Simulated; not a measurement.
# Run report: C₂H₃ClNSi, geometry relaxation

- system: C₂H₃ClNSi, multiplicity 2
- method: HF/STO-3G, UHF

The geometry comes from this level: PBE0-D4/def2-TZVP. Figures and captions count atoms from 1; the log counts them from 0 in places.

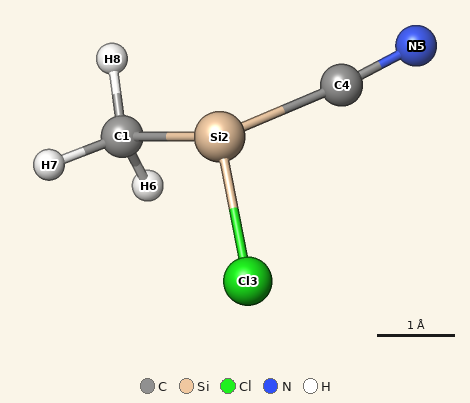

**Figure 1.** The structure as given in the input (ball-and-stick view, seen at a tilt; atoms are numbered from 1 in the order of the input). Bond lengths as drawn: Cl–Si 2.05 Å, C–H 1.09 Å, C–N 1.15 Å and C–Si 1.84 to 1.86 Å.

### Input file
```yaml
crystal:
  periodic: [false, false, false]
  atoms:
    - {symbol: C, position_ang: [-0.710900, -0.544800, 0.782600]}
    - {symbol: Si, position_ang: [0.598800, 0.648200, 0.225400]}
    - {symbol: Cl, position_ang: [2.483200, -0.092800, 0.512800]}
    - {symbol: C, position_ang: [0.405700, 0.989300, -1.574400]}
    - {symbol: N, position_ang: [0.241700, 1.298400, -2.674300]}
    - {symbol: H, position_ang: [-0.600600, -1.491500, 0.246800]}
    - {symbol: H, position_ang: [-0.626000, -0.731800, 1.854000]}
    - {symbol: H, position_ang: [-1.699700, -0.132000, 0.571400]}
basis:
  gaussian: {orbitals: STO-3G}
magnetization: {spin_polarized: true, initial_magnetization: 1}
hamiltonian: {xc: hf}
relax: {f_tol: 0.002}
output: {orbitals: {seedname: orbitals}}
```

Run as:
```bash
dft run job.yaml --threads 1 --pin off --max-ram 3480MiB --events-out events.jsonl --progress --plain --runs-dir runs
```

### The program's output
```
The last accepted step is kept in runs//last_step.txt (removed where the run ends without a failure and the disk answers)
Functional definition: HF
  name "HF"
  exchange = exact_x
  correlation = 0
488 factors; integrals over basis functions are off by at most 1.1e-5 eV
mean field evaluation 1: about -23683.3871 eV, gradient 2.5e1 eV
mean field evaluation 2: about -23683.4349 eV, gradient 2.5e1 eV
mean field evaluation 4: about -23687.7856 eV, gradient 2.4e0 eV
mean field evaluation 8: about -23687.8862 eV, gradient 2.5e-1 eV
mean field evaluation 16: about -23687.9152 eV, gradient 9.9e-4 eV
mean field evaluation 32: about -23687.5623 eV, gradient 1.8e0 eV
mean field -23687.91519603 eV, -870.5148272084 hartree, gradient 2.0e-5 eV, S^2 0.876222; 0 other end points of the search recorded, 0 dependent functions left out
the calculation of the forces begins
reference -23687.91519603 eV, -870.5148272084 hartree; 27, 26 occupied and 9, 10 virtual orbitals, 488 factors
relax step   1: F+E_penalty+E_count = -23687.91519603 eV  Δ(F+E_penalty+E_count) = +0.000e0 eV  max|allowed force component| = 2.637e0 eV/Å  Δτ_max = 0.0000 Å  (91 SCF iters, accepted)
these checks for a lower state are left out or cut short: starts, cluster_reference, orbital_swaps, neighbouring_geometries, increment
488 factors; integrals over basis functions are off by at most 1.2e-5 eV
mean field -23687.98194186 eV, -870.5172800727 hartree, gradient 1.7e-5 eV, S^2 0.985382; 0 other end points of the search recorded, 0 dependent functions left out
the calculation of the forces begins
reference -23687.98194186 eV, -870.5172800727 hartree; 27, 26 occupied and 9, 10 virtual orbitals, 488 factors
relax step   2: F+E_penalty+E_count = -23687.98194186 eV  Δ(F+E_penalty+E_count) = -6.675e-2 eV  max|allowed force component| = 8.088e-1 eV/Å  Δτ_max = 0.0819 Å  (55 SCF iters, accepted)
these checks for a lower state are left out or cut short: starts, cluster_reference, orbital_swaps, neighbouring_geometries, increment
488 factors; integrals over basis functions are off by at most 1.1e-5 eV
mean field evaluation 64: about -23687.9976 eV, gradient 5.4e-4 eV
mean field -23687.99759330 eV, -870.5178552524 hartree, gradient 2.9e-5 eV, S^2 1.023607; 0 other end points of the search recorded, 0 dependent functions left out
the calculation of the forces begins
reference -23687.99759330 eV, -870.5178552524 hartree; 27, 26 occupied and 9, 10 virtual orbitals, 488 factors
relax step   3: F+E_penalty+E_count = -23687.99759330 eV  Δ(F+E_penalty+E_count) = -1.565e-2 eV  max|allowed force component| = 3.922e-1 eV/Å  Δτ_max = 0.0383 Å  (42 SCF iters, accepted)
these checks for a lower state are left out or cut short: starts, cluster_reference, orbital_swaps, neighbouring_geometries, increment
488 factors; integrals over basis functions are off by at most 1.1e-5 eV
mean field -23687.99964440 eV, -870.5179306290 hartree, gradient 2.5e-5 eV, S^2 1.044783; 0 other end points of the search recorded, 0 dependent functions left out
the calculation of the forces begins
reference -23687.99964440 eV, -870.5179306290 hartree; 27, 26 occupied and 9, 10 virtual orbitals, 488 factors
relax step   4: F+E_penalty+E_count = -23687.99964440 eV  Δ(F+E_penalty+E_count) = -2.051e-3 eV  max|allowed force component| = 6.065e-2 eV/Å  Δτ_max = 0.0113 Å  (42 SCF iters, accepted)
these checks for a lower state are left out or cut short: starts, cluster_reference, orbital_swaps, neighbouring_geometries, increment
488 factors; integrals over basis functions are off by at most 1.1e-5 eV
mean field -23687.99982248 eV, -870.5179371730 hartree, gradient 2.4e-5 eV, S^2 1.050759; 0 other end points of the search recorded, 0 dependent functions left out
the calculation of the forces begins
reference -23687.99982248 eV, -870.5179371730 hartree; 27, 26 occupied and 9, 10 virtual orbitals, 488 factors
relax step   5: F+E_penalty+E_count = -23687.99982248 eV  Δ(F+E_penalty+E_count) = -1.781e-4 eV  max|allowed force component| = 3.592e-2 eV/Å  Δτ_max = 0.0044 Å  (42 SCF iters, accepted)
these checks for a lower state are left out or cut short: starts, cluster_reference, orbital_swaps, neighbouring_geometries, increment
488 factors; integrals over basis functions are off by at most 1.1e-5 eV
mean field -23687.99984829 eV, -870.5179381215 hartree, gradient 1.8e-5 eV, S^2 1.043943; 0 other end points of the search recorded, 0 dependent functions left out
the calculation of the forces begins
reference -23687.99984829 eV, -870.5179381215 hartree; 27, 26 occupied and 9, 10 virtual orbitals, 488 factors
relax step   6: F+E_penalty+E_count = -23687.99984829 eV  Δ(F+E_penalty+E_count) = -2.581e-5 eV  max|allowed force component| = 1.363e-1 eV/Å  Δτ_max = 0.0165 Å  (43 SCF iters, accepted)
these checks for a lower state are left out or cut short: starts, cluster_reference, orbital_swaps, neighbouring_geometries, increment
488 factors; integrals over basis functions are off by at most 1.1e-5 eV
mean field -23688.00009464 eV, -870.5179471748 hartree, gradient 2.3e-5 eV, S^2 1.055790; 0 other end points of the search recorded, 0 dependent functions left out
the calculation of the forces begins
reference -23688.00009464 eV, -870.5179471748 hartree; 27, 26 occupied and 9, 10 virtual orbitals, 488 factors
relax step   7: F+E_penalty+E_count = -23688.00009464 eV  Δ(F+E_penalty+E_count) = -2.464e-4 eV  max|allowed force component| = 2.069e-2 eV/Å  Δτ_max = 0.0104 Å  (43 SCF iters, accepted)
these checks for a lower state are left out or cut short: starts, cluster_reference, orbital_swaps, neighbouring_geometries, increment
488 factors; integrals over basis functions are off by at most 1.1e-5 eV
mean field evaluation 96: about -23687.9565 eV, gradient 1.4e-1 eV
mean field -23688.00011769 eV, -870.5179480221 hartree, gradient 2.3e-5 eV, S^2 1.056321; 0 other end points of the search recorded, 0 dependent functions left out
the calculation of the forces begins
reference -23688.00011769 eV, -870.5179480221 hartree; 27, 26 occupied and 9, 10 virtual orbitals, 488 factors
relax step   8: F+E_penalty+E_count = -23688.00011769 eV  Δ(F+E_penalty+E_count) = -2.306e-5 eV  max|allowed force component| = 6.524e-3 eV/Å  Δτ_max = 0.0016 Å  (42 SCF iters, accepted)
these checks for a lower state are left out or cut short: starts, cluster_reference, orbital_swaps, neighbouring_geometries, increment
488 factors; integrals over basis functions are off by at most 1.1e-5 eV
mean field -23688.00012392 eV, -870.5179482507 hartree, gradient 2.3e-5 eV, S^2 1.056690; 0 other end points of the search recorded, 0 dependent functions left out
the calculation of the forces begins
reference -23688.00012392 eV, -870.5179482507 hartree; 27, 26 occupied and 9, 10 virtual orbitals, 488 factors
relax step   9: F+E_penalty+E_count = -23688.00012392 eV  Δ(F+E_penalty+E_count) = -6.221e-6 eV  max|allowed force component| = 3.396e-3 eV/Å  Δτ_max = 0.0018 Å  (43 SCF iters, accepted)
these checks for a lower state are left out or cut short: starts, cluster_reference, orbital_swaps, neighbouring_geometries, increment
488 factors; integrals over basis functions are off by at most 1.1e-5 eV
mean field -23688.00012511 eV, -870.5179482947 hartree, gradient 2.3e-5 eV, S^2 1.056654; 0 other end points of the search recorded, 0 dependent functions left out
the calculation of the forces begins
reference -23688.00012511 eV, -870.5179482947 hartree; 27, 26 occupied and 9, 10 virtual orbitals, 488 factors
relax step  10: F+E_penalty+E_count = -23688.00012511 eV  Δ(F+E_penalty+E_count) = -1.197e-6 eV  max|allowed force component| = 2.353e-3 eV/Å  Δτ_max = 0.0006 Å  (42 SCF iters, accepted)
these checks for a lower state are left out or cut short: starts, cluster_reference, orbital_swaps, neighbouring_geometries, increment
488 factors; integrals over basis functions are off by at most 1.1e-5 eV
mean field -23688.00012542 eV, -870.5179483060 hartree, gradient 2.3e-5 eV, S^2 1.056677; 0 other end points of the search recorded, 0 dependent functions left out
the calculation of the forces begins
reference -23688.00012542 eV, -870.5179483060 hartree; 27, 26 occupied and 9, 10 virtual orbitals, 488 factors
relax step  11: F+E_penalty+E_count = -23688.00012542 eV  Δ(F+E_penalty+E_count) = -3.058e-7 eV  max|allowed force component| = 1.768e-3 eV/Å  Δτ_max = 0.0005 Å  (43 SCF iters, accepted)
488 factors; integrals over basis functions are off by at most 1.1e-5 eV
mean field evaluation 128: about -23688.0001 eV, gradient 8.6e-4 eV
```

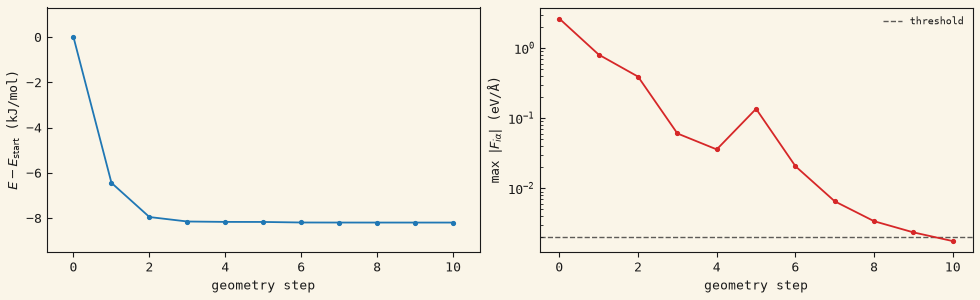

**Figure 2.** Progress of the relaxation, step by step (the first geometry is step 0 here and step 1 in the log).

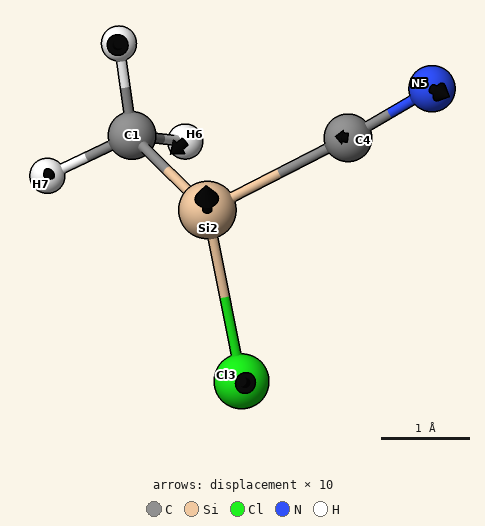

**Figure 3.** The starting structure with the displacements as black arrows, magnified 10 times (ball-and-stick view, seen at a tilt). The two geometries are laid on each other by the best rigid fit. The largest move after the best rigid fit is that of Si2, 0.044 Å. Largest moves by element: Si 0.044 Å, Cl 0.034 Å, H 0.033 Å, N 0.028 Å, C 0.016 Å. Distances before and after: Si2–Cl3 2.045 → 2.094 Å, Si2–C4 1.842 → 1.812 Å, C4–N5 1.154 → 1.184 Å, C1–H6 1.093 → 1.084 Å. Among the angles that change: C1–Si2–Cl3 112.0° → 109.4°. The energy falls by 8.19 kJ/mol in 10 geometry steps. Largest force component: 2.6 eV/Å at the start, 0.0018 eV/Å at the end. (Atoms are counted from 1 in the order of the input.)

```
mean field -23688.00012542 eV, -870.5179483060 hartree, gradient 2.3e-5 eV, S^2 1.056677; 1 other end points of the search recorded, 0 dependent functions left out
the calculation of the forces begins
reference -23688.00012542 eV, -870.5179483060 hartree; 27, 26 occupied and 9, 10 virtual orbitals, 488 factors
Total energy: -23688.00012542 eV, -870.5179483060 hartree
Atom 0 at    -0.707759    -0.541093     0.782629 Å, force     0.001180    -0.000340     0.000201 eV/Å
Atom 1 at     0.576835     0.685226     0.216782 Å, force    -0.001540     0.001539    -0.000378 eV/Å
Atom 2 at     2.486111    -0.125480     0.504262 Å, force     0.000074    -0.000443    -0.000488 eV/Å
Atom 3 at     0.398737     0.988889    -1.560442 Å, force     0.000794    -0.001076     0.001768 eV/Å
Atom 4 at     0.260057     1.311101    -2.691154 Å, force    -0.000089     0.000480    -0.001114 eV/Å
Atom 5 at    -0.591414    -1.487847     0.268609 Å, force    -0.000228    -0.000105     0.000170 eV/Å
Atom 6 at    -0.628051    -0.723015     1.846571 Å, force    -0.000217    -0.000402     0.000162 eV/Å
Atom 7 at    -1.702317    -0.164780     0.577043 Å, force     0.000026     0.000346    -0.000321 eV/Å
Dipole moment:    -0.553182     0.152811     0.583658 e Å
```

### Trajectory as extended XYZ (Å, eV, eV/Å), 11 frames, from step=1 to step=11
```
8
Properties=species:S:1:pos:R:3:forces:R:3 step=1 energy=-23687.91520
C    -0.7109   -0.5448    0.7826   -0.0815  -0.3654  -0.0389
Si    0.5988    0.6482    0.2254   -1.0725   1.0587  -0.7313
Cl    2.4832   -0.0928    0.5128    1.0667  -0.5546   0.1443
C     0.4057    0.9893   -1.5744    0.3315  -0.7588   2.6366
N     0.2417    1.2984   -2.6743   -0.2751   0.5610  -2.0441
H    -0.6006   -1.4915    0.2468   -0.2056   0.3021   0.3211
H    -0.6260   -0.7318    1.8540   -0.1195  -0.0072  -0.4036
H    -1.6997   -0.1320    0.5714    0.3559  -0.2358   0.1160
8
Properties=species:S:1:pos:R:3:forces:R:3 step=2 energy=-23687.98194
C    -0.6995   -0.5360    0.7745   -0.2132   0.1068   0.1454
Si    0.5699    0.7229    0.2427    0.4373  -0.4919  -0.3698
Cl    2.4858   -0.1307    0.5124   -0.3634   0.2583  -0.0192
C     0.3989    0.9933   -1.5559    0.0515  -0.0549   0.8088
N     0.2496    1.2663   -2.6874   -0.0438   0.1152  -0.5105
H    -0.5984   -1.4718    0.2371    0.1205   0.0743  -0.0609
H    -0.6188   -0.7493    1.8329    0.0245   0.0161  -0.0028
H    -1.6953   -0.1517    0.5880   -0.0135  -0.0239   0.0090
8
Properties=species:S:1:pos:R:3:forces:R:3 step=3 energy=-23687.99759
C    -0.7081   -0.5376    0.7799    0.0110  -0.0194   0.0118
Si    0.5825    0.6901    0.2272    0.0853  -0.0079  -0.1637
Cl    2.4981   -0.1239    0.5111   -0.1562   0.0527  -0.0248
C     0.4006    0.9948   -1.5583    0.0350  -0.1184   0.3922
N     0.2460    1.2900   -2.6894   -0.0113   0.0738  -0.1998
H    -0.5932   -1.4780    0.2538   -0.0032  -0.0050   0.0019
H    -0.6311   -0.7343    1.8416    0.0128   0.0097  -0.0086
H    -1.7026   -0.1580    0.5784    0.0266   0.0145  -0.0090
8
Properties=species:S:1:pos:R:3:forces:R:3 step=4 energy=-23687.99964
C    -0.7074   -0.5391    0.7804    0.0050  -0.0090  -0.0023
Si    0.5793    0.6886    0.2232   -0.0070   0.0379  -0.0276
Cl    2.4877   -0.1231    0.5068    0.0189  -0.0106   0.0080
C     0.4018    0.9937   -1.5552   -0.0180  -0.0514   0.0607
N     0.2516    1.2935   -2.6889    0.0085   0.0365  -0.0427
H    -0.5924   -1.4809    0.2569   -0.0093  -0.0010   0.0082
H    -0.6274   -0.7312    1.8427   -0.0001   0.0014  -0.0055
H    -1.7011   -0.1586    0.5785    0.0019  -0.0038   0.0013
8
Properties=species:S:1:pos:R:3:forces:R:3 step=5 energy=-23687.99982
C    -0.7072   -0.5397    0.7806    0.0055   0.0012  -0.0016
Si    0.5791    0.6879    0.2213   -0.0066   0.0181   0.0031
Cl    2.4874   -0.1245    0.5067    0.0109  -0.0049   0.0025
C     0.4010    0.9939   -1.5557   -0.0167  -0.0359  -0.0060
N     0.2529    1.2974   -2.6896    0.0104   0.0240  -0.0008
H    -0.5923   -1.4833    0.2605   -0.0019  -0.0016   0.0016
H    -0.6276   -0.7283    1.8433   -0.0001  -0.0004   0.0010
H    -1.7011   -0.1604    0.5774   -0.0016  -0.0005   0.0001
8
Properties=species:S:1:pos:R:3:forces:R:3 step=6 energy=-23687.99985
C    -0.7081   -0.5404    0.7819   -0.0039  -0.0176   0.0812
Si    0.5750    0.6877    0.2180   -0.0216   0.0080  -0.0420
Cl    2.4849   -0.1204    0.5052    0.0070  -0.0040   0.0010
C     0.3961    0.9871   -1.5614    0.0421  -0.0220   0.1363
N     0.2671    1.3055   -2.6923   -0.0252   0.0265  -0.1094
H    -0.5962   -1.4837    0.2610   -0.0006  -0.0056  -0.0101
H    -0.6227   -0.7308    1.8449    0.0044   0.0083  -0.0412
H    -1.7038   -0.1619    0.5869   -0.0023   0.0062  -0.0159
8
Properties=species:S:1:pos:R:3:forces:R:3 step=7 energy=-23688.00009
C    -0.7077   -0.5409    0.7827    0.0021  -0.0050  -0.0096
Si    0.5761    0.6853    0.2178    0.0207   0.0150  -0.0097
Cl    2.4861   -0.1250    0.5041   -0.0063   0.0020  -0.0009
C     0.3974    0.9885   -1.5596    0.0070  -0.0018   0.0061
N     0.2606    1.3093   -2.6908   -0.0033   0.0023  -0.0046
H    -0.5915   -1.4866    0.2669   -0.0022  -0.0065   0.0034
H    -0.6274   -0.7240    1.8462   -0.0056  -0.0049   0.0100
H    -1.7016   -0.1636    0.5770   -0.0124  -0.0010   0.0053
8
Properties=species:S:1:pos:R:3:forces:R:3 step=8 energy=-23688.00012
C    -0.7079   -0.5411    0.7826    0.0050   0.0026   0.0018
Si    0.5770    0.6854    0.2173    0.0006  -0.0050   0.0065
Cl    2.4871   -0.1244    0.5030   -0.0051  -0.0003   0.0019
C     0.3986    0.9885   -1.5596    0.0004   0.0022  -0.0041
N     0.2604    1.3100   -2.6905   -0.0013   0.0015  -0.0052
H    -0.5920   -1.4875    0.2680    0.0009  -0.0014   0.0000
H    -0.6287   -0.7237    1.8465    0.0002   0.0000  -0.0012
H    -1.7022   -0.1642    0.5769   -0.0007   0.0005   0.0003
8
Properties=species:S:1:pos:R:3:forces:R:3 step=9 energy=-23688.00012
C    -0.7077   -0.5412    0.7829   -0.0034   0.0010  -0.0025
Si    0.5765    0.6853    0.2166    0.0022   0.0000   0.0019
Cl    2.4858   -0.1255    0.5036   -0.0002   0.0004  -0.0002
C     0.3987    0.9893   -1.5606   -0.0004  -0.0026   0.0011
N     0.2609    1.3113   -2.6915   -0.0004   0.0008   0.0002
H    -0.5913   -1.4881    0.2690    0.0001   0.0002  -0.0005
H    -0.6283   -0.7231    1.8469    0.0023   0.0012   0.0005
H    -1.7023   -0.1650    0.5772   -0.0001  -0.0011  -0.0005
8
Properties=species:S:1:pos:R:3:forces:R:3 step=10 energy=-23688.00012
C    -0.7078   -0.5411    0.7827    0.0024   0.0008   0.0010
Si    0.5767    0.6854    0.2168   -0.0010  -0.0003  -0.0016
Cl    2.4859   -0.1257    0.5039    0.0002   0.0000   0.0003
C     0.3987    0.9890   -1.5604    0.0004   0.0000   0.0012
N     0.2604    1.3113   -2.6911   -0.0003   0.0003  -0.0013
H    -0.5912   -1.4880    0.2689    0.0000  -0.0002   0.0001
H    -0.6280   -0.7227    1.8466   -0.0014  -0.0015   0.0006
H    -1.7025   -0.1651    0.5770   -0.0002   0.0008  -0.0003
8
Properties=species:S:1:pos:R:3:forces:R:3 step=11 energy=-23688.00012
C    -0.7078   -0.5411    0.7826    0.0012  -0.0003   0.0002
Si    0.5768    0.6852    0.2168   -0.0015   0.0015  -0.0004
Cl    2.4861   -0.1255    0.5043    0.0001  -0.0004  -0.0005
C     0.3987    0.9889   -1.5604    0.0008  -0.0011   0.0018
N     0.2601    1.3111   -2.6912   -0.0001   0.0005  -0.0011
H    -0.5914   -1.4878    0.2686   -0.0002  -0.0001   0.0002
H    -0.6281   -0.7230    1.8466   -0.0002  -0.0004   0.0002
H    -1.7023   -0.1648    0.5770    0.0000   0.0003  -0.0003
```

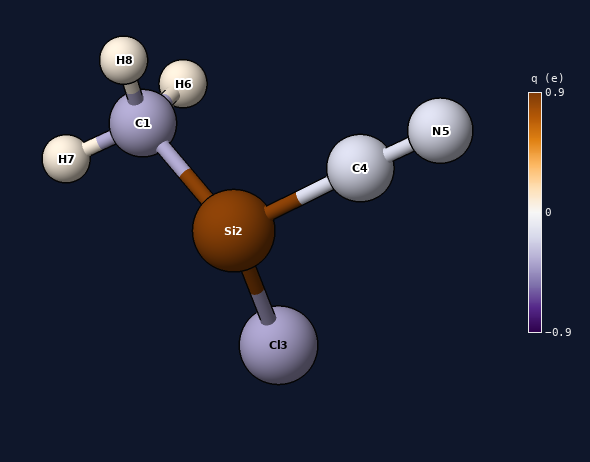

**Figure 4.** Mulliken charges, as the colour of each atom (ball-and-stick view, seen at a tilt; atoms are numbered from 1 in the order of the input; Mulliken charges depend strongly on the basis). By element: C −0.37 to −0.17, Si +0.86, Cl −0.38, N −0.17 and H +0.07 to +0.08 e.

### Key numbers

- outcome: converged
- total energy: −870.517948 hartree
- basis functions: 36
- largest force: 0.002 eV/Å
- ⟨S²⟩: 1.057
- SCF solution under orbital rotations: stable
- HOMO (either spin): −8.18 eV
- LUMO (either spin): 3.69 eV
- dipole moment: 3.93 D
- hardware: 1 thread of Arm Neoverse V1, 24 GiB of memory available, shared host
- wall time: 17 s
- peak memory: 0.13 GiB

⟨S²⟩ is 1.06 against 0.75 for a pure state: the solution is spin-contaminated.
